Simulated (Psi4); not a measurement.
## Property calculation of CH$_{5}$NSSn

CH$_{5}$NSSn, SMILES C[S][Sn][NH2], computed with PBE0/def2-TZVPP, RKS, dispersion D4, core potentials def2 (Psi4 1.11).

The geometry was optimised with PBE0/def2-TZVP.

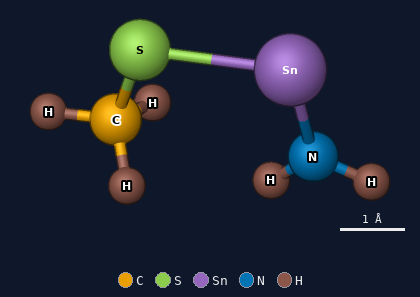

Fig. 1: The structure as given in the input (ball-and-stick view, seen at a tilt). Sticks mark near contacts. Bond lengths as drawn: C–H 1.09 Å, C–S 1.81 Å, H–N 1.01 Å, N–Sn 2.02 Å and S–Sn 2.44 Å.

Summary:

| quantity | value |
| --- | --- |
| outcome | converged |
| total energy | −708.224998 hartree |
| dispersion energy | −0.007431 hartree |
| basis functions | 224 |
| HOMO | −6.64 eV |
| LUMO | −1.69 eV |
| dipole moment | 2.27 D |
| hardware | 2 threads of Intel Xeon (Granite Rapids), 64 GiB of memory available, shared host |
| wall time | 22 s (CPU time 65 s) |
| peak memory | 2.8 GiB |

Input (job.inp):
```
memory 5500 MB

molecule molecule1 {
  0 1
  C     -0.978239     0.629904     0.708930
  S      0.376521     0.185484     1.827082
  Sn     2.036017    -0.962693     0.463339
  N      1.039631    -0.837562    -1.285043
  H     -1.733955     1.145018     1.302040
  H     -0.636991     1.304282    -0.077228
  H     -1.431919    -0.257196     0.265620
  H      1.419127    -1.216412    -2.138600
  H      0.138367    -0.414574    -1.441266
  units angstrom
  symmetry c1
}

set globals {
  basis def2-TZVPP
  reference rks
  scf_type df
  dft_radial_points 99
  dft_spherical_points 590
}

E, wfn = energy("pbe0-d4", return_wfn=True)
oeprop(wfn, "DIPOLE", "MULLIKEN_CHARGES", "LOWDIN_CHARGES", "WIBERG_LOWDIN_INDICES")
print_variables()
```

Run as:
```bash
psi4 -n 2 job.inp job.out
```

What the program printed:
```
Psi4 1.11 release

   => Loading Basis Set <=

    Name: DEF2-TZVPP
    Role: ORBITAL
    Keyword: BASIS

    !!!  WARNING: ECP capability is in beta. Please check occupations closely.  !!!

   => PBE0-D4(BJ,EEQ)ATM: Empirical Dispersion <=

        a1 =       0.400856
        a2 =       5.029288
       alp =      16.000000
        s6 =       1.000000
        s8 =       1.200655
        s9 =       1.000000
        ga =       3.000000
        gc =       2.000000
        wf =       6.000000

         ---------------------------------------------------------
                                   SCF
                              RKS Reference
                        2 Threads,   5245 MiB Core
         ---------------------------------------------------------

  ==> Geometry <==

    Molecular point group: c1
    Full point group: C1

    Geometry (in Angstrom), charge = 0, multiplicity = 1:

       Center              X                  Y                   Z               Mass
    ------------   -----------------  -----------------  -----------------  -----------------
         C           -2.381706358799     1.248234253305     0.149233080813    12.000000000000
         S           -1.026946358799     0.803814253305     1.267385080813    31.972071174400
         SN           0.632549641201    -0.344362746695    -0.096357919187   119.902201630000
         N           -0.363836358799    -0.219231746695    -1.844739919187    14.003074004430
         H           -3.137422358799     1.763348253305     0.742343080813     1.007825032230
         H           -2.040458358799     1.922612253305    -0.636924919187     1.007825032230
         H           -2.835386358799     0.361134253305    -0.294076919187     1.007825032230
         H            0.015659641201    -0.598081746695    -2.698296919187     1.007825032230
         H           -1.265100358799     0.203756253305    -2.000962919187     1.007825032230

  Running in c1 symmetry.

  Rotational constants: A =      0.17968  B =      0.06542  C =      0.04840 [cm^-1]
  Rotational constants: A =   5386.65865  B =   1961.20031  C =   1451.00253 [MHz]
  Nuclear repulsion =  246.473870825096867

  Charge       = 0
  Multiplicity = 1
  Electrons    = 56
  Nalpha       = 28
  Nbeta        = 28

  ==> Algorithm <==

  SCF Algorithm Type is DF.
  DIIS enabled.
  MOM disabled.
  Fractional occupation disabled.
  Guess Type is SAD.
  Energy threshold   = 1.00e-06
  Density threshold  = 1.00e-06
  Integral threshold = 1.00e-12

  ==> Primary Basis <==

  Basis Set: DEF2-TZVPP
    Blend: DEF2-TZVPP
    Number of shells: 82
    Number of basis functions: 224
    Number of Cartesian functions: 254
    Spherical Harmonics?: true
    Max angular momentum: 3

  Core potential: DEF2-TZVPP
    Number of shells: 4
    Number of ECP primitives: 18
    Number of ECP core electrons: 28
    Max angular momentum: 3

  ==> DFT Potential <==

   => LibXC <=

    Version 7.1.2

   => Composite Functional: PBE0-D4BJEEQATM <=

    PBE0-d4bjeeqatm Hyb-GGA Exchange-Correlation Functional

    Deriv               =              1
    GGA                 =           TRUE
    Meta                =          FALSE

    Exchange Hybrid     =           TRUE
    MP2 Hybrid          =          FALSE

   => Exchange Functionals <=

    0.7500   Perdew, Burke & Ernzerhof

   => Exact (HF) Exchange <=

    0.2500               HF

   => Correlation Functionals <=

    1.0000   Perdew, Burke & Ernzerhof

   => LibXC Density Thresholds  <==

    XC_HYB_GGA_XC_PBEH:  1.00E-15

   => Molecular Quadrature <=

    Radial Scheme          =       TREUTLER
    Pruning Scheme         =           NONE
    Nuclear Scheme         =       TREUTLER

    Blocking Scheme        =         OCTREE
    BS radius alpha        =              1
    Pruning alpha          =              1
    Radial Points          =             99
    Spherical Points       =            590
    Total Points           =         496760
    Total Blocks           =           3550
    Max Points             =            256
    Max Functions          =            212
    Weights Tolerance      =       1.00E-15

   => Loading Basis Set <=

    Name: (DEF2-TZVPP AUX)
    Role: JKFIT
    Keyword: DF_BASIS_SCF

  ==> Integral Setup <==

  DFHelper Memory: AOs need 0.224 GiB; user supplied 1.604 GiB.
  SCF_SUBTYPE=INCORE selected. In-core MEM_DF algorithm will be used.
  Using in-core AOs.

  ==> MemDFJK: Density-Fitted J/K Matrices <==

    J tasked:                   Yes
    K tasked:                   Yes
    wK tasked:                   No
    Memory [MiB]:              1642
    Algorithm:                 Core
    Schwarz Cutoff:           1E-12
    Mask sparsity (%):       5.1937
    Fitting Condition:        1E-10

   => Auxiliary Basis Set <=

  Basis Set: (DEF2-TZVPP AUX)
    Blend: DEF2-UNIVERSAL-JKFIT
    Number of shells: 164
    Number of basis functions: 588
    Number of Cartesian functions: 746
    Spherical Harmonics?: true
    Max angular momentum: 5

  Cached 100.0% of DFT collocation blocks in 2.238 [GiB].

  Minimum eigenvalue in the overlap matrix is 5.1594991572E-04.
  Reciprocal condition number of the overlap matrix is 6.8093679991E-05.
    Using symmetric orthogonalization.

  ==> Pre-Iterations <==

  SCF Guess: Superposition of Atomic Densities via on-the-fly atomic UHF (no occupation information).

 WARNING: Atomic UHF is not converging! Try casting from a smaller basis or call Rob at CCMST.
   -------------------------
    Irrep   Nso     Nmo
   -------------------------
     A        224     224
   -------------------------
    Total     224     224
   -------------------------

  ==> Iterations <==

                           Total Energy        Delta E     RMS |[F,P]|

   @DF-RKS iter SAD:  -706.59478042626040   -7.06595e+02   0.00000e+00
   @DF-RKS iter   1:  -707.61055460991793   -1.01577e+00   5.37835e-03 ADIIS/DIIS
   @DF-RKS iter   2:  -706.02978731182475    1.58077e+00   8.39992e-03 ADIIS/DIIS
   @DF-RKS iter   3:  -708.09092354946245   -2.06114e+00   2.29356e-03 ADIIS/DIIS
   @DF-RKS iter   4:  -708.22018788413084   -1.29264e-01   4.73335e-04 ADIIS/DIIS
   @DF-RKS iter   5:  -708.22370663233926   -3.51875e-03   2.26775e-04 ADIIS/DIIS
   @DF-RKS iter   6:  -708.22484068618940   -1.13405e-03   7.69551e-05 DIIS
   @DF-RKS iter   7:  -708.22498472520135   -1.44039e-04   2.34127e-05 DIIS
   @DF-RKS iter   8:  -708.22499709679596   -1.23716e-05   5.46967e-06 DIIS
   @DF-RKS iter   9:  -708.22499795417480   -8.57379e-07   1.29569e-06 DIIS
   @DF-RKS iter  10:  -708.22499799786101   -4.36862e-08   4.90608e-07 DIIS
  Energy and wave function converged.

  ==> Post-Iterations <==

   Electrons on quadrature grid:
      Ntotal   =   55.9999885585 ; deviation = -1.144e-05

    Orbital Energies [Eh]
    ---------------------

    Doubly Occupied:

       1A    -88.998389     2A    -14.364273     3A    -10.246236
       4A     -7.977673     5A     -5.913799     6A     -5.909655
       7A     -5.907590     8A     -5.133614     9A     -3.470278
      10A     -3.464735    11A     -3.460646    12A     -1.035826
      13A     -1.031598    14A     -1.031186    15A     -1.027952
      16A     -1.023609    17A     -0.847114    18A     -0.783200
      19A     -0.638171    20A     -0.498002    21A     -0.484458
      22A     -0.440342    23A     -0.431565    24A     -0.382875
      25A     -0.306024    26A     -0.280121    27A     -0.247062
      28A     -0.244197

    Virtual:

      29A     -0.062084    30A     -0.011866    31A      0.012005
      32A      0.061750    33A      0.074043    34A      0.094068
      35A      0.106585    36A      0.107564    37A      0.118084
      38A      0.126620    39A      0.139420    40A      0.151319
      41A      0.196381    42A      0.212030    43A      0.212970
      44A      0.224973    45A      0.235722    46A      0.248392
      47A      0.260696    48A      0.290326    49A      0.320950
      50A      0.331589    51A      0.358830    52A      0.390274
      53A      0.392393    54A      0.410139    55A      0.422317
      56A      0.432993    57A      0.454566    58A      0.458125
      59A      0.481600    60A      0.487764    61A      0.492350
      62A      0.512559    63A      0.532029    64A      0.543592
      65A      0.555250    66A      0.636434    67A      0.674380
      68A      0.678866    69A      0.714369    70A      0.714688
      71A      0.717946    72A      0.736625    73A      0.755514
      74A      0.771782    75A      0.777323    76A      0.841345
      77A      0.867772    78A      0.878980    79A      0.905864
      80A      0.959224    81A      0.961234    82A      0.969864
      83A      0.979796    84A      1.004013    85A      1.016237
      86A      1.045069    87A      1.070654    88A      1.071329
      89A      1.078477    90A      1.121948    91A      1.124168
      92A      1.166913    93A      1.169248    94A      1.191548
      95A      1.217044    96A      1.225990    97A      1.262862
      98A      1.316058    99A      1.349761   100A      1.394775
     101A      1.435089   102A      1.437162   103A      1.442196
     104A      1.443069   105A      1.522078   106A      1.529993
     107A      1.553540   108A      1.578315   109A      1.601978
     110A      1.605495   111A      1.627051   112A      1.652506
     113A      1.684902   114A      1.698265   115A      1.711982
     116A      1.818165   117A      1.849737   118A      1.855358
     119A      1.877273   120A      1.890917   121A      1.899462
     122A      1.949728   123A      2.126398   124A      2.160666
     125A      2.161385   126A      2.252698   127A      2.265169
     128A      2.297555   129A      2.338434   130A      2.340960
     131A      2.366296   132A      2.402523   133A      2.441168
     134A      2.443506   135A      2.495823   136A      2.549709
     137A      2.571782   138A      2.573136   139A      2.596488
     140A      2.654578   141A      2.759681   142A      2.808546
     143A      2.911878   144A      2.920832   145A      2.925510
     146A      3.004972   147A      3.006184   148A      3.071929
     149A      3.079731   150A      3.087209   151A      3.121474
     152A      3.163338   153A      3.258139   154A      3.303789
     155A      3.323747   156A      3.380385   157A      3.426198
     158A      3.441847   159A      3.446368   160A      3.484709
     161A      3.519429   162A      3.546077   163A      3.579522
     164A      3.644607   165A      3.650615   166A      3.675971
     167A      3.787500   168A      3.830596   169A      3.831915
     170A      3.868667   171A      3.897775   172A      3.939182
     173A      3.957312   174A      3.998960   175A      4.007438
     176A      4.051878   177A      4.144017   178A      4.155399
     179A      4.191444   180A      4.230650   181A      4.247361
     182A      4.370548   183A      4.442287   184A      4.513645
     185A      4.551686   186A      4.568978   187A      4.569805
     188A      4.600365   189A      4.702340   190A      4.732866
     191A      4.975372   192A      5.081429   193A      5.083174
     194A      5.122346   195A      5.145947   196A      5.188703
     197A      5.323829   198A      5.338774   199A      5.426412
     200A      5.516777   201A      5.593126   202A      5.596455
     203A      5.624435   204A      5.693573   205A      5.729231
     206A      6.029759   207A      6.476255   208A      6.532225
     209A      6.818051   210A      6.830830   211A      6.832929
     212A      6.928738   213A      7.097560   214A      8.964822
     215A      9.164032   216A      9.389159   217A     19.248755
     218A     23.434084   219A     32.413231   220A     36.270124
     221A     36.796240   222A     36.974700   223A     37.147079
     224A    113.610296

    Final Occupation by Irrep:
              A
    DOCC [    28 ]
    NA   [    28 ]
    NB   [    28 ]

  @DF-RKS Final Energy:  -708.22499799786101

   => Energetics <=

    Nuclear Repulsion Energy =            246.4738708250968671
    One-Electron Energy =               -1547.2882393399743250
    Two-Electron Energy =                 636.4257237215662144
    DFT Exchange-Correlation Energy =     -43.8289219166271238
    Empirical Dispersion Energy =          -0.0074312879225630
    VV10 Nonlocal Energy =                  0.0000000000000000
    Total Energy =                       -708.2249979978610099

Computation Completed

Properties will be evaluated at   0.000000,   0.000000,   0.000000 [a0]

Properties computed using the SCF density matrix

 Multipole Moments:

 ------------------------------------------------------------------------------------
     Multipole            Electronic (a.u.)      Nuclear  (a.u.)        Total (a.u.)
 ------------------------------------------------------------------------------------

 L = 1.  Multiply by 2.5417464519 to convert [e a0] to [Debye]
 Dipole X            :         53.9574262          -54.0742298           -0.1168036
 Dipole Y            :        -28.2767186           28.1429356           -0.1337830
 Dipole Z            :         -3.2419109            2.3670474           -0.8748635
 Magnitude           :                                                    0.8927077

 ------------------------------------------------------------------------------------

	total time  =         20 seconds =       0.33 minutes

Properties will be evaluated at   0.000000,   0.000000,   0.000000 [a0]
OEProp: No title given, name of density matrix used for the following properties is 'SCF density'

 Multipole Moments:

 ------------------------------------------------------------------------------------
     Multipole            Electronic (a.u.)      Nuclear  (a.u.)        Total (a.u.)
 ------------------------------------------------------------------------------------

 L = 1.  Multiply by 2.5417464519 to convert [e a0] to [Debye]
 Dipole X            :         53.9574262          -54.0742298           -0.1168036
 Dipole Y            :        -28.2767186           28.1429356           -0.1337830
 Dipole Z            :         -3.2419109            2.3670474           -0.8748635
 Magnitude           :                                                    0.8927077

 ------------------------------------------------------------------------------------
  Mulliken Charges: (a.u.)
   Center  Symbol    Alpha    Beta     Spin     Total
       1     C     3.13675  3.13675  0.00000 -0.27351
       2     S     8.18194  8.18194  0.00000 -0.36388
       3    SN    10.71635 10.71635  0.00000  0.56731
       4     N     3.80501  3.80501  0.00000 -0.61001
       5     H     0.43588  0.43588  0.00000  0.12823
       6     H     0.44312  0.44312  0.00000  0.11376
       7     H     0.44319  0.44319  0.00000  0.11362
       8     H     0.41857  0.41857  0.00000  0.16287
       9     H     0.41920  0.41920  0.00000  0.16161

   Total alpha = 28.00000, Total beta = 28.00000, Total charge = -0.00000

  Lowdin Charges: (a.u.)
   Center  Symbol    Alpha    Beta     Spin     Total
       1     C     3.12301  3.12301  0.00000 -0.24601
       2     S     7.87672  7.87672  0.00000  0.24657
       3    SN    10.88922 10.88922  0.00000  0.22156
       4     N     3.50594  3.50594  0.00000 -0.01188
       5     H     0.50211  0.50211  0.00000 -0.00421
       6     H     0.50562  0.50562  0.00000 -0.01123
       7     H     0.50564  0.50564  0.00000 -0.01127
       8     H     0.54370  0.54370  0.00000 -0.08739
       9     H     0.54806  0.54806  0.00000 -0.09613

  Total alpha = 28.00000, Total beta = 28.00000, Total charge =  0.00000

  Wiberg Bond Indices using Orthogonal Lowdin Orbitals:

  Irrep: 1 Size: 9 x 9

                 1                   2                   3                   4                   5

    1     0.00000000000000     1.40773168809328     0.13894702005469     0.01986096317327     0.97582867560600
    2     1.40773168809328     0.00000000000000     1.54787458615796     0.06297820475432     0.09964014055972
    3     0.13894702005469     1.54787458615796     0.00000000000000     1.41577701963135     0.01696066184057
    4     0.01986096317327     0.06297820475432     1.41577701963135     0.00000000000000     0.00147753504537
    5     0.97582867560600     0.09964014055972     0.01696066184057     0.00147753504537     0.00000000000000
    6     0.97975542440984     0.09756053607862     0.01329466880243     0.00584110897369     0.09796056193599
    7     0.97975043012951     0.09757807505031     0.01330553165213     0.00584469012282     0.09793719982217
    8     0.00199736365236     0.01086626946725     0.14978575103331     1.20106424525089     0.00022111120615
    9     0.01691343651268     0.00922709909299     0.14879974446039     1.19468647063073     0.00167201565436

                 6                   7                   8                   9

    1     0.97975542440984     0.97975043012951     0.00199736365236     0.01691343651268
    2     0.09756053607862     0.09757807505031     0.01086626946725     0.00922709909299
    3     0.01329466880243     0.01330553165213     0.14978575103331     0.14879974446039
    4     0.00584110897369     0.00584469012282     1.20106424525089     1.19468647063073
    5     0.09796056193599     0.09793719982217     0.00022111120615     0.00167201565436
    6     0.00000000000000     0.09453783853289     0.00055113754459     0.00572825250843
    7     0.09453783853289     0.00000000000000     0.00055195536466     0.00577599476305
    8     0.00055113754459     0.00055195536466     0.00000000000000     0.13849732394712
    9     0.00572825250843     0.00577599476305     0.13849732394712     0.00000000000000

  Atomic Valences:

 #  #
 Irrep: 1
      1:    4.520785001631640
      2:    3.333456599254456
      3:    3.444744983632827
      4:    3.907530237582438
      5:    1.291697901670328
      6:    1.295229528786481
      7:    1.295281715437532
      8:    1.503535157466328
      9:    1.521300337569750

  Variable Map:
  ----------------------------------------------------------------------------
  "CURRENT ENERGY"                                  =>    -708.224997997861
  "CURRENT REFERENCE ENERGY"                        =>    -708.224997997861
  "DD SOLVATION ENERGY"                             =>       0.000000000000
  "DFT FUNCTIONAL TOTAL ENERGY"                     =>    -708.217566709938
  "DFT TOTAL ENERGY"                                =>    -708.224997997861
  "DFT VV10 ENERGY"                                 =>       0.000000000000
  "DFT XC ENERGY"                                   =>     -43.828921916627
  "DISPERSION CORRECTION ENERGY"                    =>      -0.007431287923
  "GRID ELECTRONS ALPHA"                            =>      27.999994279227
  "GRID ELECTRONS BETA"                             =>      27.999994279227
  "GRID ELECTRONS TOTAL"                            =>      55.999988558453
  "NUCLEAR REPULSION ENERGY"                        =>     246.473870825097
  "ONE-ELECTRON ENERGY"                             =>   -1547.288239339974
  "PBE0-D4(BJ,EEQ)ATM DISPERSION CORRECTION ENERGY" =>      -0.007431287923
  "PCM POLARIZATION ENERGY"                         =>       0.000000000000
  "PE ENERGY"                                       =>       0.000000000000
  "SCF ITERATION ENERGY"                            =>    -708.224997997861
  "SCF ITERATIONS"                                  =>      10.000000000000
  "SCF TOTAL ENERGY"                                =>    -708.224997997861
  "TWO-ELECTRON ENERGY"                             =>     636.425723721566
  "XC GRID RADIAL POINTS"                           =>      99.000000000000
  "XC GRID SPHERICAL POINTS"                        =>     590.000000000000
  "XC GRID TOTAL POINTS"                            =>  496760.000000000000

  Array Variable Map:
  ----------------------------------------------------------------------------
  "CURRENT DIPOLE"                                  =>      -0.116803587453 ... -0.874863490551 1 by 3
  "DIPOLE"                                          =>      -0.116803587453 ... -0.874863490551 1 by 3
  "SCF DIPOLE"                                      =>      -0.116803587453 ... -0.874863490551 1 by 3
  "SCF TOTAL ENERGIES"                              =>    -706.594780426260 ... -708.224997997861 1 by 11

    Psi4 run time: 0:00:20.06
```

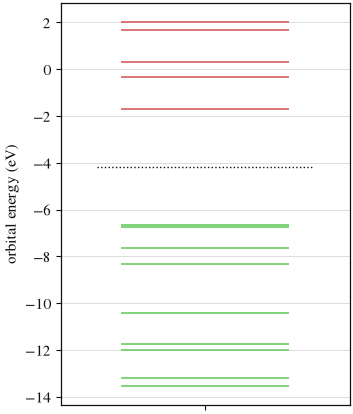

Fig. 2: Orbital energies near the frontier; the dotted line parts filled from empty levels, and levels within 0.02 eV of each other stand side by side. Highest filled −6.64 eV, lowest empty −1.69 eV, 4.95 eV apart.
